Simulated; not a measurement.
# Nb(110) / 6.0 Å vacuum / W(110): current against voltage, part 2 of 2

How does Nb(110) / 6.0 Å vacuum / W(110) conduct as the bias rises, and where does the voltage fall?

unnamed code; plane-wave DFT, LDA, PAW files; density and current solved under bias between two reservoirs (Landauer), atoms on ideal sites; PAW set soft_1 (the session's first sound run).

So far. Step 2 (The bias sweep): The biased cycles converged, and the potential of a lead differs from one period to the next by at most 72 meV, more than the few hundredths of an eV wanted.

**4. The same junction, with changed settings**

A repeat with a changed input, to see how far the result depends on it.

This step: plane-wave DFT, r2SCAN, PAW files; density and current solved under bias between two reservoirs (Landauer), atoms on ideal sites; changed: scf.convergence.dr2_threshold = 1e-08, hamiltonian.xc = "r2scan", hamiltonian.dispersion = "d3bjatm"; PAW set soft_1.

input.yaml reads:

```yaml
crystal:
  lattice:
    - [1.65315, -2.3379071506, 0.0]
    - [1.65315, 2.3379071506, 0.0]
    - [0.0, 0.0, 65.9335080947]
  atoms:
    - { symbol: Nb, position: [0.0, 0.0, 0.1061675649] }
    - { symbol: Nb, position: [0.5, 0.5, 0.1416261234] }
    - { symbol: Nb, position: [0.0, 0.0, 0.1770846818] }
    - { symbol: Nb, position: [0.5, 0.5, 0.2125432403] }
    - { symbol: Nb, position: [0.0, 0.0, 0.2480017987] }
    - { symbol: Nb, position: [0.5, 0.5, 0.2834603572] }
    - { symbol: Nb, position: [0.0, 0.0, 0.3189189156] }
    - { symbol: Nb, position: [0.5, 0.5, 0.3543774741] }
    - { symbol: Nb, position: [0.0, 0.0, 0.3898360325] }
    - { symbol: Nb, position: [0.5, 0.5, 0.425294591] }
    - { symbol: Nb, position: [0.0, 0.0, 0.4607531494] }
    - { symbol: W, position: [0.0, 0.0, 0.5517539193] }
    - { symbol: W, position: [0.5, 0.5, 0.5828519662] }
    - { symbol: W, position: [0.0, 0.0, 0.6139500131] }
    - { symbol: W, position: [0.5, 0.5, 0.64504806] }
    - { symbol: W, position: [0.0, 0.0, 0.6761461069] }
    - { symbol: W, position: [0.5, 0.5, 0.7072441538] }
    - { symbol: W, position: [0.0, 0.0, 0.7383422007] }
    - { symbol: W, position: [0.5, 0.5, 0.7694402475] }
    - { symbol: W, position: [0.0, 0.0, 0.8005382944] }
    - { symbol: W, position: [0.5, 0.5, 0.8316363413] }
    - { symbol: W, position: [0.0, 0.0, 0.8627343882] }
    - { symbol: W, position: [0.5, 0.5, 0.8938324351] }
kpoints:
  mp_grid: { grid: [7, 7, 1] }
hamiltonian:
  xc: r2scan
  dispersion: d3bjatm
  pseudopotentials: { kind: paw, paw: { folder: soft_1 } }
scf:
  occupations: { method: fermi_dirac, width: 0.1 }
  max_iter: 80
  convergence: { dr2_threshold: 1.0e-08 }
output:
  current_voltage:
    leads: [[4, 6], [16, 18]]
    bias: [0.5, -0.5, 1.0, -1.0]
    kmesh: [16, 16]
    de: 0.036
    electrode_ends: [10, 11]
  write_potential: true
  write_density: true
  volumetric_format: npy
```

Launch:

```console
$ dft run input.yaml --threads 4 --pin off --max-ram 15360MiB --backend cpu --events-out ev --progress --plain --runs-dir out
```

Numbers of over 12 decimals in the logs are rounded to 6 here.

What it wrote:

```text
[...]
Crystal: 23 atoms, lattice volume = 509.654 Å³
Basis set: ecut = 500 eV, 12879 PW (Γ), exchange–correlation on 96×96×1944 points (64 copies of the dense FFT grid, shifted against one another)
Bands: 187, of which v1, the nominal top of the filled ones, is band 156 counted from 1 (155 counted from 0)
Symmetry: 4 space group operations
[...]
k-points: 16 of 49
[...]
SCF iter   1: F=—  HF=-174986.590145 eV  |F-HF|=—  |Δ(HF+E_count)|=         —  Δρ=6.79e-2  dr2=4.05e2  dr2_τ=1.08e0  ethr=3.10e-3  ⟨swp⟩=8.7  Hψ=13083  notcnv=0  defer=1
[...]
SCF iter  14: F=-174977.660998 eV  HF=-174977.660998 eV  |F-HF|=1.75e-9  |Δ(HF+E_count)|=  4.95e-10  Δρ=3.10e-7  dr2=7.56e-10  dr2_τ=2.58e-11  ethr=3.22e-12  ⟨swp⟩=14.9  Hψ=9445  notcnv=0
SCF 1 converged in 14 iterations: F = -174977.660998 eV  dr2 = 7.56e-10
[...]
bias +0 V, iteration  1: dr2 1.16e-1 eV, mean Fermi level 14.2014 eV
bias +0 V, iteration  2: dr2 3.99e-3 eV, mean Fermi level 14.2026 eV
bias +0 V, iteration  3: dr2 6.05e-4 eV, mean Fermi level 14.2028 eV
bias +0 V, iteration  4: dr2 1.38e-4 eV, mean Fermi level 14.2031 eV
bias +0 V, iteration  5: dr2 1.10e-5 eV, mean Fermi level 14.2032 eV
bias +0 V, iteration  6: dr2 4.13e-7 eV, mean Fermi level 14.2032 eV
bias +0 V, iteration  7: dr2 6.40e-8 eV, mean Fermi level 14.2032 eV
bias +0 V, iteration  8: dr2 1.76e-8 eV, mean Fermi level 14.2032 eV
bias +0 V, iteration  9: dr2 1.27e-9 eV, mean Fermi level 14.2033 eV
bias +0.5 V, iteration  1: dr2 4.15e2 eV, mean Fermi level 14.1176 eV
bias +0.5 V, iteration  2: dr2 5.54e1 eV, mean Fermi level 14.1651 eV
bias +0.5 V, iteration  3: dr2 7.35e-1 eV, mean Fermi level 14.1945 eV
bias +0.5 V, iteration  4: dr2 8.97e-3 eV, mean Fermi level 14.1976 eV
bias +0.5 V, iteration  5: dr2 3.46e-4 eV, mean Fermi level 14.1982 eV
bias +0.5 V, iteration  6: dr2 1.53e-5 eV, mean Fermi level 14.1983 eV
bias +0.5 V, iteration  7: dr2 5.03e-6 eV, mean Fermi level 14.1984 eV
bias +0.5 V, iteration  8: dr2 6.72e-7 eV, mean Fermi level 14.1985 eV
bias +0.5 V, iteration  9: dr2 9.11e-8 eV, mean Fermi level 14.1985 eV
bias +0.5 V, iteration 10: dr2 9.72e-9 eV, mean Fermi level 14.1985 eV
bias -0.5 V, iteration  1: dr2 2.31e3 eV, mean Fermi level 14.4006 eV
bias -0.5 V, iteration  2: dr2 4.11e1 eV, mean Fermi level 14.2369 eV
bias -0.5 V, iteration  3: dr2 3.88e0 eV, mean Fermi level 14.2169 eV
bias -0.5 V, iteration  4: dr2 1.30e-1 eV, mean Fermi level 14.2103 eV
bias -0.5 V, iteration  5: dr2 4.11e-3 eV, mean Fermi level 14.2090 eV
bias -0.5 V, iteration  6: dr2 1.14e-3 eV, mean Fermi level 14.2088 eV
bias -0.5 V, iteration  7: dr2 2.60e-5 eV, mean Fermi level 14.2089 eV
bias -0.5 V, iteration  8: dr2 2.33e-6 eV, mean Fermi level 14.2088 eV
bias -0.5 V, iteration  9: dr2 1.44e-6 eV, mean Fermi level 14.2088 eV
bias -0.5 V, iteration 10: dr2 2.46e-8 eV, mean Fermi level 14.2088 eV
bias -0.5 V, iteration 11: dr2 4.05e-9 eV, mean Fermi level 14.2088 eV
bias +1 V, iteration  1: dr2 2.79e3 eV, mean Fermi level 14.0628 eV
bias +1 V, iteration  2: dr2 3.44e2 eV, mean Fermi level 14.1227 eV
bias +1 V, iteration  3: dr2 3.76e0 eV, mean Fermi level 14.1989 eV
bias +1 V, iteration  4: dr2 1.23e0 eV, mean Fermi level 14.2073 eV
bias +1 V, iteration  5: dr2 4.03e-2 eV, mean Fermi level 14.2017 eV
bias +1 V, iteration  6: dr2 3.13e-2 eV, mean Fermi level 14.2010 eV
bias +1 V, iteration  7: dr2 3.53e-3 eV, mean Fermi level 14.2010 eV
bias +1 V, iteration  8: dr2 1.94e-4 eV, mean Fermi level 14.2012 eV
bias +1 V, iteration  9: dr2 5.07e-5 eV, mean Fermi level 14.2013 eV
bias +1 V, iteration 10: dr2 2.51e-6 eV, mean Fermi level 14.2013 eV
[...]
bias -1 V, iteration  3: dr2 2.17e1 eV, mean Fermi level 14.2180 eV
bias -1 V, iteration  4: dr2 1.59e0 eV, mean Fermi level 14.2083 eV
bias -1 V, iteration  5: dr2 2.46e-2 eV, mean Fermi level 14.2076 eV
bias -1 V, iteration  6: dr2 1.27e-2 eV, mean Fermi level 14.2089 eV
bias -1 V, iteration  7: dr2 3.97e-4 eV, mean Fermi level 14.2096 eV
bias -1 V, iteration  8: dr2 5.46e-5 eV, mean Fermi level 14.2096 eV
bias -1 V, iteration  9: dr2 1.76e-5 eV, mean Fermi level 14.2097 eV
bias -1 V, iteration 10: dr2 3.42e-6 eV, mean Fermi level 14.2097 eV
bias -1 V, iteration 11: dr2 4.18e-7 eV, mean Fermi level 14.2097 eV
bias -1 V, iteration 12: dr2 2.23e-7 eV, mean Fermi level 14.2097 eV
bias -1 V, iteration 13: dr2 1.35e-8 eV, mean Fermi level 14.2097 eV
bias -1 V, iteration 14: dr2 1.81e-9 eV, mean Fermi level 14.2097 eV
transmission: 272 of 2701 steps passed
transmission: 541 of 2701 steps passed
[...]
transmission: 2774 of 2774 steps passed
[...]
SCF converged after 14 iterations
Free energy (F): -174977.660998 eV
[...]
Internal energy: -174976.898555 eV  (E = F + TS)
E sigma→0 (E₀):  -174977.279777 eV
Entropy (-TS):   -0.762443 eV (-33.150 meV/atom)
Fermi energy:    14.197656 eV
[...]
--- Band table (eV; the first three rows and the last of 16) ---
  k-point 0: bands = [... 152 lower, 14.1922, 14.2213, 14.2777, 14.4014, 14.4537, 14.4607, 14.5810, 14.6064, ... 27 higher]
  k-point 1: bands = [... 152 lower, 14.0036, 14.0977, 14.1549, 14.1586, 14.2039, 14.2377, 14.2715, 14.3307, ... 27 higher]
  k-point 2: bands = [... 152 lower, 13.7475, 13.8377, 13.8648, 13.9543, 13.9987, 14.0590, 14.1144, 14.1960, ... 27 higher]
  k-point 15: bands = [... 152 lower, 15.1837, 15.2430, 15.3070, 15.5391, 15.8789, 16.0009, 16.0060, 16.0430, ... 27 higher]
--- Current–voltage curve ---
[...]
electrodes : end at 30.38 and 36.38 Å
  density    : 314 bands, filled at a thermal energy of 1.000e-1 eV; current at 300 K
[...]
-0.5    -2.3481e-6          -2.8500e-6           -2.3359e-6       2.3705e-8     -0.482          -6.37e-3           51.3   11
[...]
-1    -3.3243e-6          -3.0591e-6           -3.3256e-6       6.4208e-8     -0.972          -1.34e-2           51.3   14
  At 0 V the conductance is 5.4194e-6 S, 7.0110e13 S/m².
```

Elapsed: 51 min, on 4 threads of Arm Neoverse V1, shared host; peak memory 6.9 GiB; 3.1 h of CPU time.

This step gave:

```
free energy                               : -174977.6610 eV
energy at zero smearing                   : -174977.2798 eV
Fermi energy                              : 14.20 eV
conductance at 0 V                        : 7.01e13 S/m²
conductance at 0 V per cell               : 0.06994 G₀
current at 0.5 V                          : 2.79e-6 A
voltage drop at 0.5 V                     : 0.4657 V
current at -0.5 V                         : -2.35e-6 A
voltage drop at -0.5 V                    : -0.4825 V
current at 1 V                            : 4.50e-6 A
current at -1 V                           : -3.32e-6 A
voltage drop at -1 V                      : -0.9724 V
I/V at the lowest positive bias, per cell : 0.07206 G₀
```

Cell area 7.730 Å². The current through one cell, I by bias:

```csv
bias (V),"current through one cell, I (μA)"
-1.000,-3.32
-0.500,-2.35
0.000,0
0.500,2.79
1.000,4.50
```

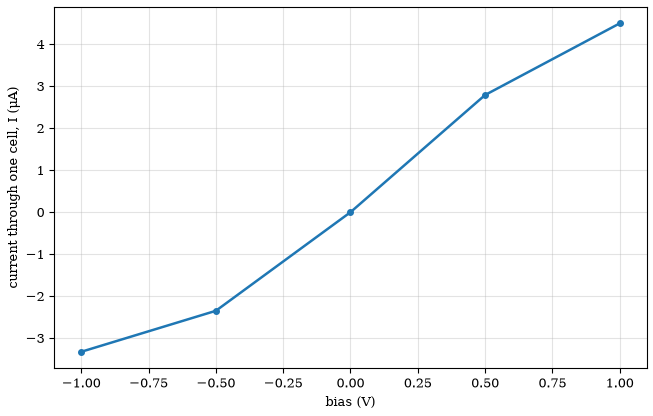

Current through one cell, I against bias.

Curves for up to five of the biases; the window between the two Fermi levels is ±V/2. Transmission per spin, zone mean against energy, zero at the mean Fermi level; read off at these points:

```csv
energy (eV),0 V,0.5 V,-0.5 V,1 V,-1 V
-0.70,-,-,-,0.0112,0.0473
-0.60,-,-,-,0.0141,0.0572
-0.50,-,0.0238,0.0358,0.0183,0.0535
-0.40,-,0.0318,0.0361,0.0245,0.0508
-0.30,-,0.0377,0.0459,0.0485,0.0567
-0.22,0.0597,0.0520,0.0700,0.0568,0.0349
-0.20,0.0649,0.0513,0.0705,0.0574,0.0335
-0.10,0.0701,0.0550,0.0682,0.0715,0.0403
-0.07,0.0724,0.0595,0.0655,0.0700,0.0325
0.00,0.0688,0.0870,0.0598,0.0769,0.0432
0.04,0.0711,0.0870,0.0617,0.0769,0.0512
0.10,0.0701,0.0820,0.0646,0.0714,0.0421
0.18,0.0905,0.0847,0.0498,0.0740,0.0278
0.20,0.0841,0.0849,0.0481,0.0690,0.0293
0.30,-,0.0801,0.0398,0.0602,0.0495
0.40,-,0.0746,0.0283,0.0626,0.0479
0.50,-,0.0572,0.0410,0.0621,0.0338
0.60,-,-,-,0.0615,0.0509
0.70,-,-,-,0.0442,0.0462
```

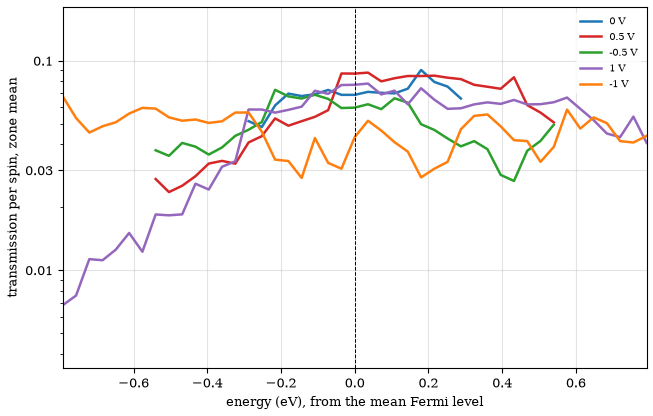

Transmission per spin, zone mean against energy.

Open channels of the leads at 0 V, zone mean against energy, zero at the Fermi level:

```csv
energy (eV),channels left,channels right
-0.288,2.23,0.949
-0.252,2.12,0.828
-0.216,2.12,0.828
-0.180,2.08,0.832
-0.144,2.08,0.863
-0.108,2.11,0.840
-0.072,1.93,0.840
-0.036,1.89,0.832
0.000,1.91,0.926
0.036,1.89,1.02
0.072,1.86,1.07
0.108,1.75,1.07
0.144,1.69,1.07
0.180,1.66,1.10
0.216,1.56,1.18
0.252,1.48,1.27
0.288,1.48,1.35
```

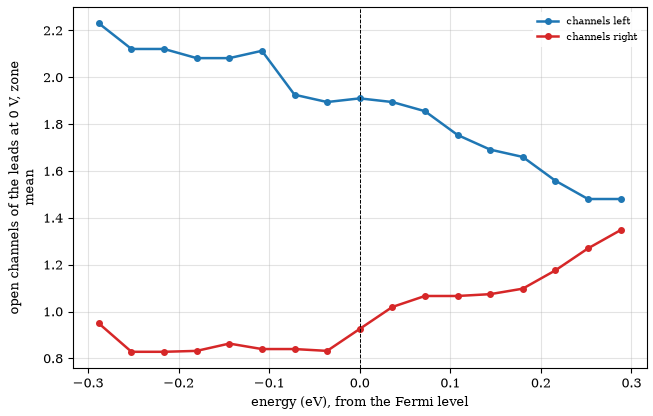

Open channels of the leads at 0 V, zone mean, plotted against energy.

Table of Hartree potential energy less that at 0 V, planar mean by z:

```csv
z (Å),0.5 V (eV),-0.5 V (eV),1 V (eV),-1 V (eV)
10,0.244,-0.244,0.496,-0.492
20,0.226,-0.236,0.473,-0.483
30,0.228,-0.230,0.447,-0.462
40,-0.229,0.238,-0.479,0.484
50,-0.245,0.249,-0.490,0.498
60,-0.258,0.259,-0.509,0.513
```

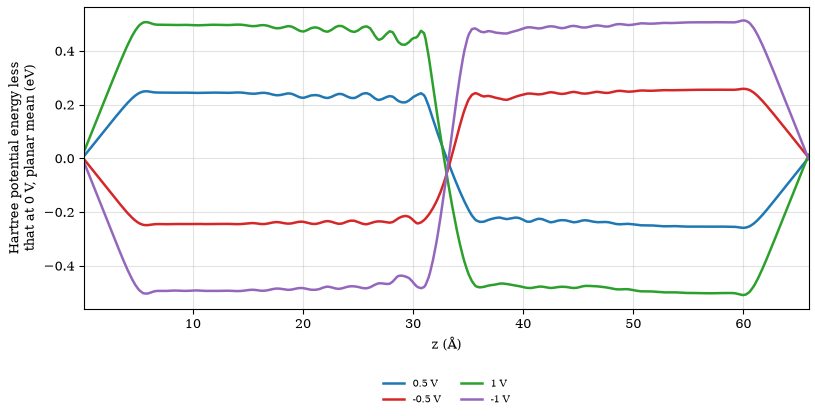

Hartree potential energy less that at 0 V, planar mean against z.

With the changed settings the conductance at 0 V moves by 19 % from the earlier run's 5.9e13 S/m².

**5. What came out**

```
conductance at 0 V        : 5.9e13 S/m²
current density at -1 V   : -4.05e13 A/m²
current density at -0.5 V : -2.47e13 A/m²
current density at 0.5 V  : 3.22e13 A/m²
current density at 1 V    : 5.43e13 A/m²
voltage drop at 1 V       : 0.962 V
```

**Reading.** The junction passes 5.4e13 A/m² at 1 V and has a conductance of 5.9e13 S/m² at 0 V. With 0.059 G0 per surface cell the junction lies between tunnelling and contact. 96.2 % of the bias falls between the cuts in the two leads at 1 V, the rest at the reservoirs. From 0.5 to 1 V in size, I/V changes by a factor of 0.84 on the positive branch (sublinear) and 0.82 on the negative one (sublinear). At ±1 V the current is 1.3 times larger when the lower lead has the higher Fermi level, and the half mesh gives the same sense (1.3). The leads' potential fails to repeat by up to 72 meV, more than the few hundredths of an eV wanted. On every other k-point the current differs by up to 23 % (at 0.5 V), so the mesh isn't converged. Spin-orbit coupling is left out, which matters for W. W(110) is stretched by 4.5 % in plane to fit Nb(110), at its own atomic volume.

[Logs are printed without paths, hosts, clocks, repeated set-up lines and the standing remarks that a program may print on its own settings, such as how far it seeks lower states.]

[Hosts, paths, dates, database ids (printed as entryN), source tags and the programs' standing remarks are cut or masked in the printed files.]
